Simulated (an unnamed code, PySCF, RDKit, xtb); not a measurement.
# C3H6ClLi: from the formula to a structure, part 2 of 2

Only the formula C3H6ClLi is given. Aim: find the structure of lowest free energy at 298.15 K, then its properties.

xtb, the unnamed code and PySCF; isolated molecules.

### 12 Putting it together

Energies in kcal/mol from c692a; G adds the thermal terms to the CCSD(T)/def2-SVP + MP2/def2-TZVPP - MP2/def2-SVP energy.

```
label                      SMILES     spin  B3LYP/6-31G*  HF/def2-SVP  MP2/def2-SVP  CCSD(T)/def2-SVP + MP2/def2-TZVPP - MP2/def2-SVP     G  share at equilibrium     T1
c692a  [CH3][CH]1[CH2][Li]1[Cl] ‡  singlet           0.0          0.0           0.0                                               0.0   0.0               100.0 %  0.009
c698a   [CH3][C]([CH3])[Li][Cl] ‡  singlet          49.1         51.0          50.1                                              48.5  50.9               < 0.1 %  0.015
 c519  [CH3][CH][CH]1[LiH][Cl]1 ‡  singlet          77.7         82.4          75.0                                              75.9  72.7               < 0.1 %  0.011
```

‡ marks the bonded skeleton alone, with all bonds drawn single: no Lewis structure was assigned that passes a check against the bond lengths.

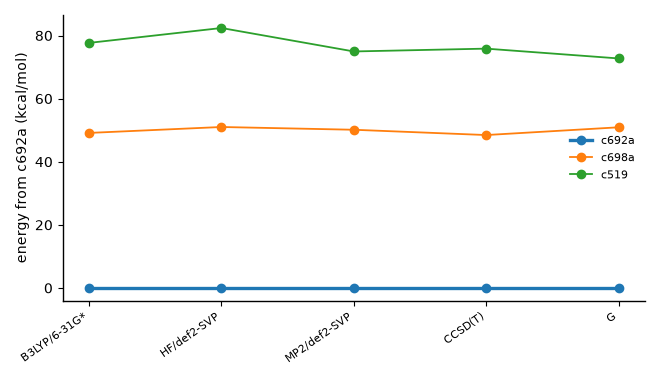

The finalists at each level, measured from c692a.

Lowest found: c692a, `[CH3][CH]1[CH2][Li]1[Cl]` ‡, a singlet of point group C1. Bond lengths: C1–C2 1.345 Å, C2–C3 1.501 Å, C1–Li5 2.360 Å, Cl4–Li5 2.073 Å, C1–H6 1.089 Å, C1–H7 1.090 Å, C2–H8 1.092 Å, C3–H9 1.095 Å, C3–H10 1.097 Å, C3–H11 1.098 Å. Some angles: C1–C2–C3 125.7°, C2–C1–Li5 77.4°, C1–Li5–Cl4 163.1°, C1–C2–H8 118.4°, C3–C2–H8 115.9°, C2–C1–H6 121.5°, C2–C1–H7 121.4°, Li5–C1–H6 98.7°, Li5–C1–H7 98.6°, C2–C3–H9 111.9°.

```xyz
11

C     0.3341    0.1799   -1.4339
C     0.1292   -0.8550   -0.5993
C    -0.7231   -2.0564   -0.8873
Cl   -3.2502    0.8829    0.9919
Li   -1.5622    0.8713   -0.2113
H     1.0047    0.9969   -1.1738
H    -0.1012    0.1995   -2.4332
H     0.6213   -0.8408    0.3752
H    -1.1726   -2.0097   -1.8842
H    -1.5246   -2.1539   -0.1442
H    -0.1164   -2.9687   -0.8215
```

‡ marks the bonded skeleton alone, with all bonds drawn single: no Lewis structure was assigned that passes a check against the bond lengths.

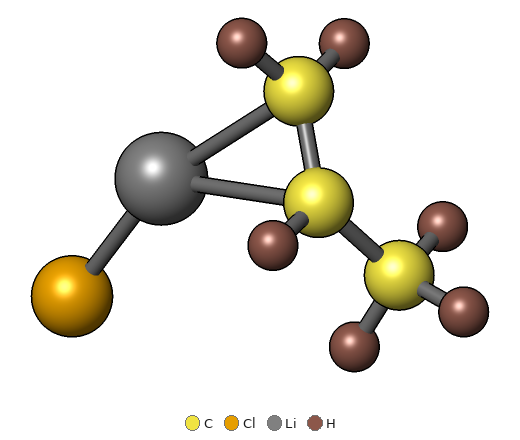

The lowest structure found, seen from a chosen angle (carbon yellow, chlorine amber, lithium grey, hydrogen brown).

### 13 Density, orbitals and dipole (PBE0/def2-TZVPD)

Input file input.yaml:

```yaml
crystal:
  periodic: [false, false, false]
  atoms:
    - symbol: C
      position_ang: [0.334062, 0.179858, -1.433880]
    - symbol: C
      position_ang: [0.129154, -0.854963, -0.599349]
    - symbol: C
      position_ang: [-0.723056, -2.056436, -0.887310]
    - symbol: Cl
      position_ang: [-3.250184, 0.882925, 0.991915]
    - symbol: Li
      position_ang: [-1.562190, 0.871285, -0.211271]
    - symbol: H
      position_ang: [1.004731, 0.996884, -1.173759]
    - symbol: H
      position_ang: [-0.101228, 0.199487, -2.433181]
    - symbol: H
      position_ang: [0.621323, -0.840849, 0.375239]
    - symbol: H
      position_ang: [-1.172636, -2.009678, -1.884204]
    - symbol: H
      position_ang: [-1.524587, -2.153892, -0.144230]
    - symbol: H
      position_ang: [-0.116373, -2.968651, -0.821474]
basis:
  gaussian:
    orbitals: def2-TZVPD
hamiltonian:
  xc: {name: PBE0}
output: {forces: true, orbitals: {seedname: orbitals}}
```

Started as:

```bash
dft run input.yaml --threads 1 --pin off --max-ram 2610MiB --events-out events.jsonl --progress --plain --runs-dir runs
```

Log (excerpt; [...] marks lines left out):

```text
Warning: RAYON_NUM_THREADS=1 ignored (pool sized by the plan → 1); use --threads N
Functional definition: PBE0
  name "PBE0"
[...]
1301 factors; their error is unknown
[...]
mean field -15931.00490492 eV, -585.4536318329 hartree, gradient 1.9e-5 eV, S^2 0.000000; 0 other end points of the search recorded, 0 dependent functions left out
[...]
reference -15931.00494886 eV, -585.4536334478 hartree; 22, 22 occupied and 206, 206 virtual orbitals, 1301 factors
[...]
Atom 6 at    -0.101228     0.199487    -2.433181 Å, force     0.022184    -0.029341     0.095178 eV/Å
Atom 7 at     0.621323    -0.840849     0.375239 Å, force    -0.034361     0.001686    -0.086887 eV/Å
Atom 8 at    -1.172636    -2.009678    -1.884204 Å, force     0.058218     0.011999     0.107029 eV/Å
Atom 9 at    -1.524587    -2.153892    -0.144230 Å, force     0.087227     0.028502    -0.053221 eV/Å
Atom 10 at    -0.116373    -2.968651    -0.821474 Å, force    -0.052962     0.111354     0.008961 eV/Å
Dipole moment:     1.347876    -0.348242    -0.895362 e Å
```

It took 11 s on 1 thread of Arm Neoverse V2, shared host.

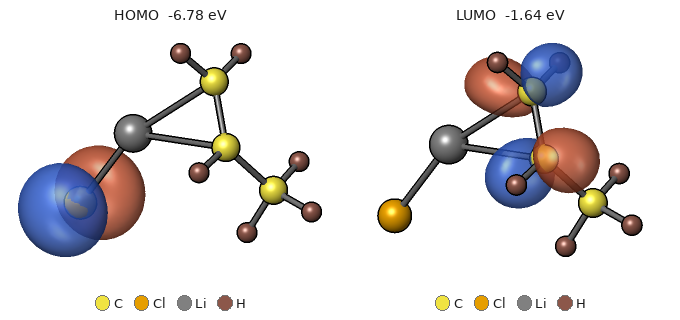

Frontier orbitals of this run, surfaces at ±0.2 Å^-3/2.

### 14 Frequencies after a tight-binding relaxation (GFN2-xTB)

Input file start.xyz:

```xyz
11
c692a
C      0.334062     0.179858    -1.433880
C      0.129154    -0.854963    -0.599349
C     -0.723056    -2.056436    -0.887310
Cl    -3.250184     0.882925     0.991915
Li    -1.562190     0.871285    -0.211271
H      1.004731     0.996884    -1.173759
H     -0.101228     0.199487    -2.433181
H      0.621323    -0.840849     0.375239
H     -1.172636    -2.009678    -1.884204
H     -1.524587    -2.153892    -0.144230
H     -0.116373    -2.968651    -0.821474
```

Started as:

```bash
xtb start.xyz --gfn 2 --ohess tight
```

Log (excerpt; [...] marks lines left out):

```text
[...]
         ::                     SUMMARY                     ::
         :::::::::::::::::::::::::::::::::::::::::::::::::::::
         :: total energy             -14.336932744643 Eh    ::
         :: gradient norm              0.000284335433 Eh/a0 ::
         :: HOMO-LUMO gap              3.449136934465 eV    ::
         ::.................................................::
         :: SCC energy               -14.523402249455 Eh    ::
         :: -> isotropic ES            0.060201898419 Eh    ::
         :: -> anisotropic ES          0.000228149679 Eh    ::
         :: -> anisotropic XC          0.007564836501 Eh    ::
         :: -> dispersion             -0.004748353105 Eh    ::
         :: repulsion energy           0.186469504812 Eh    ::
         :: add. restraining           0.000000000000 Eh    ::
         :: total charge              -0.000000000000 e     ::
         :::::::::::::::::::::::::::::::::::::::::::::::::::::
[...]
          | TOTAL ENERGY              -14.336932744704 Eh   |
          | TOTAL ENTHALPY            -14.247860575942 Eh   |
          | TOTAL FREE ENERGY         -14.289993246605 Eh   |
          | GRADIENT NORM               0.000284255203 Eh/α |
[...]
```

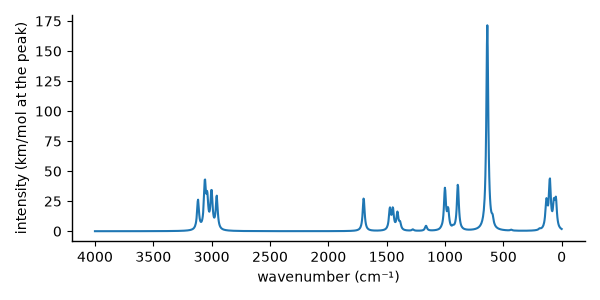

Harmonic infrared spectrum, unscaled, lines broadened by 10 cm⁻¹.

### 15 Electronic excitations (TD-B3LYP/def2-SVPD)

An in-house driver calls PySCF's response routines at TD-B3LYP/def2-SVPD; it has no typed input.

Log:

```text
coarse grid: 9680 points
cycle   1  E = -585.4030499925  dE =  4.036e-02  |g| = 4.312e-01  |ddm| = 4.549e+00
cycle   2  E = -585.3819716072  dE =  2.108e-02  |g| = 5.281e-01  |ddm| = 1.490e+00
cycle   3  E = -585.4628397727  dE = -8.087e-02  |g| = 3.154e-02  |ddm| = 7.080e-01
cycle   4  E = -585.4630423061  dE = -2.025e-04  |g| = 1.878e-02  |ddm| = 7.520e-02
cycle   5  E = -585.4631418919  dE = -9.959e-05  |g| = 3.786e-03  |ddm| = 2.985e-02
cycle   6  E = -585.4631449772  dE = -3.085e-06  |g| = 1.578e-03  |ddm| = 7.565e-03
final grid: 88456 points
cycle   7  E = -585.5290357840  dE = -8.535e-05  |g| = 4.710e-03  |ddm| = 1.342e-01
cycle   8  E = -585.5290285487  dE =  7.235e-06  |g| = 7.007e-03  |ddm| = 1.758e-02
cycle   9  E = -585.5290416080  dE = -1.306e-05  |g| = 1.080e-03  |ddm| = 1.010e-02
cycle  10  E = -585.5290419072  dE = -2.991e-07  |g| = 2.465e-04  |ddm| = 1.517e-03
cycle  11  E = -585.5290419222  dE = -1.503e-08  |g| = 6.184e-05  |ddm| = 4.268e-04
cycle  12  E = -585.5290419233  dE = -1.054e-09  |g| = 7.538e-06  |ddm| = 1.016e-04
cycle  13  E = -585.5290419233  dE = -1.364e-11  |g| = 2.187e-06  |ddm| = 1.717e-05
converged SCF energy = -585.5290419233

Static polarisability (au): isotropic 66.146, principal 58.827 66.140 73.470

Singlet excitations
state   eV       nm        f      main configurations
  1   3.9417    314.5   0.00081   H->L 0.80, H-1->L 0.20
  2   3.9911    310.7   0.01483   H-1->L 0.80, H->L 0.20
  3   4.5424    272.9   0.00404   H-2->L 1.00
  4   5.1678    239.9   0.02685   H->L+1 0.96
  5   5.1734    239.7   0.02524   H-1->L+1 0.96
  6   5.7713    214.8   0.00065   H-1->L+2 0.95
  7   5.7888    214.2   0.00596   H-2->L+1 0.69, H->L+2 0.28
  8   5.8684    211.3   0.02907   H->L+2 0.57, H-2->L+1 0.26, H-1->L+3 0.13

Triplet excitations (Tamm-Dancoff, eV): 3.9135 3.9305 4.4677
```

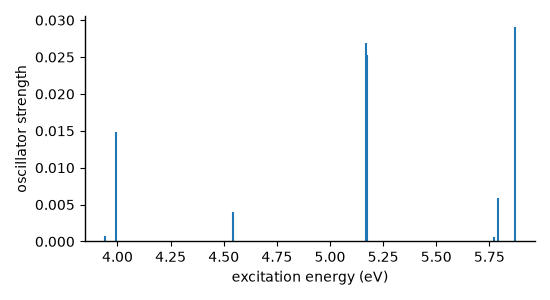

Vertical excitations as sticks.

The roots found:

```
excited state  energy (eV)  strength
            1        3.942    0.0008
            2        3.991    0.0148
            3        4.542    0.0040
            4        5.168    0.0268
            5        5.173    0.0252
            6        5.771    0.0006
            7        5.789    0.0060
            8        5.868    0.0291
```

### 16 NMR shieldings (GIAO PBE0/pcSseg-1)

An in-house driver calls PySCF's response routines at GIAO PBE0/pcSseg-1; it has no typed input.

Log:

```text
coarse grid: 9680 points
cycle   1  E = -585.2829770151  dE =  8.776e-02  |g| = 4.173e-01  |ddm| = 2.546e+00
cycle   2  E = -585.2821346386  dE =  8.424e-04  |g| = 4.659e-01  |ddm| = 9.686e-01
cycle   3  E = -585.3384493093  dE = -5.631e-02  |g| = 2.580e-02  |ddm| = 4.773e-01
cycle   4  E = -585.3385427865  dE = -9.348e-05  |g| = 1.303e-02  |ddm| = 3.234e-02
cycle   5  E = -585.3385814873  dE = -3.870e-05  |g| = 5.237e-03  |ddm| = 1.457e-02
cycle   6  E = -585.3385876379  dE = -6.151e-06  |g| = 1.919e-03  |ddm| = 4.744e-03
final grid: 88456 points
cycle   7  E = -585.3589206728  dE = -6.450e-05  |g| = 6.777e-03  |ddm| = 2.577e-02
cycle   8  E = -585.3589142447  dE =  6.428e-06  |g| = 8.200e-03  |ddm| = 1.137e-02
cycle   9  E = -585.3589305565  dE = -1.631e-05  |g| = 1.603e-03  |ddm| = 6.945e-03
cycle  10  E = -585.3589311840  dE = -6.275e-07  |g| = 2.682e-04  |ddm| = 1.314e-03
cycle  11  E = -585.3589312023  dE = -1.830e-08  |g| = 5.355e-05  |ddm| = 2.349e-04
cycle  12  E = -585.3589312030  dE = -7.128e-10  |g| = 1.218e-05  |ddm| = 5.243e-05
converged SCF energy = -585.3589312030

GIAO shielding tensors (ppm)
atom      isotropic    diamagn.    paramagn.     s11        s22        s33       span
  0 C       64.114     257.456    -193.343    -48.749     83.900    157.190    205.939
  1 C       22.795     258.619    -235.824   -109.448     12.586    165.247    274.695
  2 C      160.913     247.033     -86.120    144.072    155.840    182.827     38.755
  3 Cl     987.217    1149.894    -162.677    897.203    930.308   1134.140    236.937
  4 Li      89.366     102.177     -12.812     77.555     80.031    110.510     32.955
  5 H       26.054      31.773      -5.719     22.956     25.632     29.575      6.619
  6 H       25.929      30.643      -4.714     22.683     25.946     29.158      6.475
  7 H       24.498      33.483      -8.985     21.913     24.776     26.803      4.890
  8 H       29.503      28.336       1.167     26.702     28.314     33.494      6.792
  9 H       28.823      28.050       0.773     24.850     27.679     33.940      9.090
 10 H       29.212      26.965       2.247     25.711     26.549     35.378      9.668
```

Isotropic shieldings (absolute, not shifts):

```
atoms  shielding (ppm)
   C1             64.1
   C2             22.8
   C3            160.9
  Cl4            987.2
  Li5             89.4
   H6            26.05
   H7            25.93
   H8            24.50
   H9            29.50
  H10            28.82
  H11            29.21
```

### 17 The cation at the same geometry (PBE0/def2-TZVPD)

Input file input.yaml:

```yaml
crystal:
  periodic: [false, false, false]
  atoms:
    - {symbol: C, position_ang: [0.334062, 0.179858, -1.433880]}
    - {symbol: C, position_ang: [0.129154, -0.854963, -0.599349]}
    - {symbol: C, position_ang: [-0.723056, -2.056436, -0.887310]}
    - {symbol: Cl, position_ang: [-3.250184, 0.882925, 0.991915]}
    - {symbol: Li, position_ang: [-1.562190, 0.871285, -0.211271]}
    - {symbol: H, position_ang: [1.004731, 0.996884, -1.173759]}
    - {symbol: H, position_ang: [-0.101228, 0.199487, -2.433181]}
    - {symbol: H, position_ang: [0.621323, -0.840849, 0.375239]}
    - {symbol: H, position_ang: [-1.172636, -2.009678, -1.884204]}
    - {symbol: H, position_ang: [-1.524587, -2.153892, -0.144230]}
    - {symbol: H, position_ang: [-0.116373, -2.968651, -0.821474]}
basis:
  gaussian: {orbitals: def2-TZVPD}
total_charge: 1
magnetization: {spin_polarized: true, initial_magnetization: 1}
hamiltonian: {xc: pbe0}
```

Started as:

```bash
dft run input.yaml --threads 1 --pin off --max-ram 2610MiB --events-out events.jsonl --progress --plain --runs-dir runs
```

Log (excerpt; [...] marks lines left out):

```text
Warning: RAYON_NUM_THREADS=1 ignored (pool sized by the plan → 1); use --threads N
[... 2 set-up lines as earlier in the session ...]
[...]
1301 factors; their error is unknown
[...]
mean field -15921.56912862 eV, -585.1068734496 hartree, gradient 8.3e-6 eV, S^2 0.754487; 7 other end points of the search recorded, 0 dependent functions left out
reference -15921.56917477 eV, -585.1068751455 hartree; 22, 21 occupied and 206, 207 virtual orbitals, 1301 factors
Total energy: -15921.56917477 eV, -585.1068751455 hartree
```

Run time: 4.9 min. Hardware: 1 thread of Arm Neoverse V2, shared host; peak memory 0.95 GiB.

Difference from the parent: 9.44 eV.

### 18 The anion at the same geometry (PBE0/def2-TZVPD)

input.yaml, as its differences from that of step 17:

```diff
@@ -16,4 +16,5 @@
   gaussian: {orbitals: def2-TZVPD}
-total_charge: 1
+total_charge: -1
 magnetization: {spin_polarized: true, initial_magnetization: 1}
 hamiltonian: {xc: pbe0}
+scf: {lower_state_search: off}
```

Started as:

```bash
dft run input.yaml --threads 1 --pin off --max-ram 2610MiB --events-out events.jsonl --progress --plain --runs-dir runs
```

Log (excerpt; [...] marks lines left out):

```text
Warning: RAYON_NUM_THREADS=1 ignored (pool sized by the plan → 1); use --threads N
[... 2 set-up lines as earlier in the session ...]
[...]
1301 factors; their error is unknown
[...]
mean field -15931.03823868 eV, -585.4548568258 hartree, gradient 5.3e-6 eV, S^2 0.753579; 0 other end points of the search recorded, 0 dependent functions left out
reference -15931.03830143 eV, -585.4548591319 hartree; 23, 22 occupied and 205, 206 virtual orbitals, 1301 factors
Total energy: -15931.03830143 eV, -585.4548591319 hartree
Checks for a lower state left out: stability, starts, cluster_reference, orbital_swaps, neighbouring_geometries, increment
```

It took 14 s on 1 thread of Arm Neoverse V2, shared host.

Parent less the species with the added electron: 0.03 eV.

### 19 The triplet at the same geometry (PBE0/def2-TZVPD)

Input file input.yaml:

```yaml
crystal:
  periodic: [false, false, false]
  atoms:
    - symbol: C
      position_ang: [0.334062, 0.179858, -1.433880]
    - symbol: C
      position_ang: [0.129154, -0.854963, -0.599349]
    - symbol: C
      position_ang: [-0.723056, -2.056436, -0.887310]
    - symbol: Cl
      position_ang: [-3.250184, 0.882925, 0.991915]
    - symbol: Li
      position_ang: [-1.562190, 0.871285, -0.211271]
    - symbol: H
      position_ang: [1.004731, 0.996884, -1.173759]
    - symbol: H
      position_ang: [-0.101228, 0.199487, -2.433181]
    - symbol: H
      position_ang: [0.621323, -0.840849, 0.375239]
    - symbol: H
      position_ang: [-1.172636, -2.009678, -1.884204]
    - symbol: H
      position_ang: [-1.524587, -2.153892, -0.144230]
    - symbol: H
      position_ang: [-0.116373, -2.968651, -0.821474]
basis:
  gaussian:
    orbitals: def2-TZVPD
magnetization:
  spin_polarized: true
  initial_magnetization: 2
hamiltonian:
  xc: {name: PBE0}
```

Started as:

```bash
dft run input.yaml --threads 1 --pin off --max-ram 2610MiB --events-out events.jsonl --progress --plain --runs-dir runs
```

Log (excerpt; [...] marks lines left out):

```text
Warning: RAYON_NUM_THREADS=1 ignored (pool sized by the plan → 1); use --threads N
[... 2 set-up lines as earlier in the session ...]
[...]
1301 factors; their error is unknown
[...]
mean field -15926.69214206 eV, -585.2951407211 hartree, gradient 5.7e-6 eV, S^2 2.008728; 9 other end points of the search recorded, 0 dependent functions left out
reference -15926.69219509 eV, -585.2951426697 hartree; 23, 21 occupied and 205, 207 virtual orbitals, 1301 factors
Total energy: -15926.69219509 eV, -585.2951426697 hartree
```

It took 40 s on 1 thread of Arm Neoverse V2, shared host; peak memory 0.76 GiB.

It lies 4.31 eV above the singlet.

### 20 What came out

This closing draws on all 2 parts.

```
                                               quantity                                                                    value
                                 lowest structure found                                  [CH3][CH]1[CH2][Li]1[Cl] ‡, singlet, C1
                                          next finalist            [CH3][C]([CH3])[Li][Cl] ‡, singlet, 50.9 kcal/mol higher in G
              share at equilibrium, among the finalists                                                                  100.0 %
                                                 funnel  38 starts, 26 minima at GFN2-xTB, 8 screening runs, 3 relaxed, 3 ranked
harmonic wavenumbers, lowest and highest (B3LYP/6-31G*)                                                         21 and 3225 cm⁻¹
                    rotational constants, same geometry                                            0.2479, 0.04942, 0.04317 cm⁻¹
                        dipole moment (PBE0/def2-TZVPD)                                                                   7.95 D
                          HOMO energy (PBE0/def2-TZVPD)                                                                 -6.78 eV
                          LUMO energy (PBE0/def2-TZVPD)                                                                 -1.64 eV
                        HOMO–LUMO gap (PBE0/def2-TZVPD)                                                                  5.14 eV
                 lowest excitation (TD-B3LYP/def2-SVPD)                                                      3.94 eV (f = 0.001)
    lowest triplet excitation, same level, Tamm-Dancoff                                                                  3.91 eV
                             vertical ionisation energy                                                                  9.44 eV
                             vertical electron affinity                                                                  0.03 eV
                          vertical triplet less singlet                                                                 +4.31 eV
```

**Reading.** The lowest structure found is `[CH3][CH]1[CH2][Li]1[Cl]` ‡. Among the finalists first place is clear (50.9 kcal/mol); structures outside the list aren't covered. B3LYP/6-31G*, HF/def2-SVP and MP2/def2-SVP already put its bonding pattern lowest among the structures in one piece. The search is not exhaustive (a finite list of starts, one conformer a finalist), so a lower isomer can't be ruled out. Patterns outside the rules of the enumeration were met only by chance. Bonds to the alkali or alkaline-earth atom are largely ionic, and its place along soft bends is ill-defined.

‡ marks the bonded skeleton alone, with all bonds drawn single: no Lewis structure was assigned that passes a check against the bond lengths.
